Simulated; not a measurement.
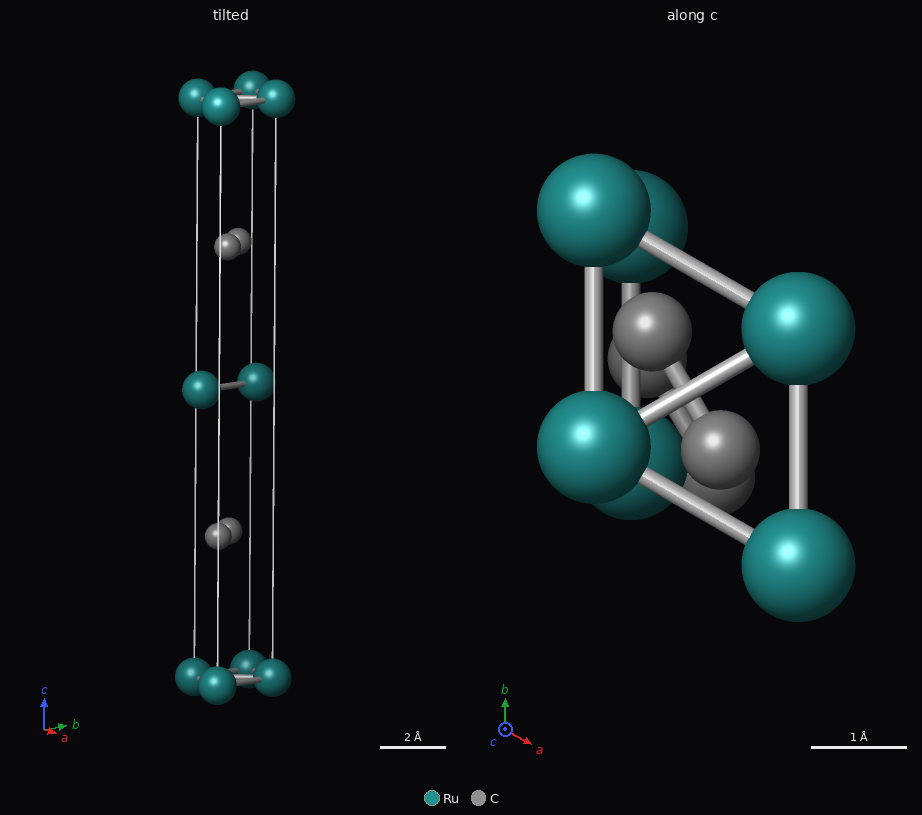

The figure gives a ball-and-stick picture of the atoms, viewed slightly off an axis and along the c axis. The parallelepiped is the unit cell.

Counted as bonded: C–C up to 1.76 Å, Ru–Ru up to 2.69 Å (cut-off distances).

### Which compound is drawn?

RuC2. The cell holds 2 Ru, 4 C, counting shared atoms by their share.

### How far does the bonding extend?

The contacts within bonding distance build Ru and C layers parallel to (001).

Starting structure: a textbook structure type filled with these elements (whether it is the usual form wasn't checked). The picture shows the end point of a geometry optimisation with DFT PBE, scalar-relativistic, plane waves, PAW.

Cost: the PBE cell relaxation behind this (6 atoms in its input) needed 11 min of wall time on one thread of Arm Neoverse V1, with a peak memory of 0.57 GiB. The host was shared, so the time is rough. The program was a development build.
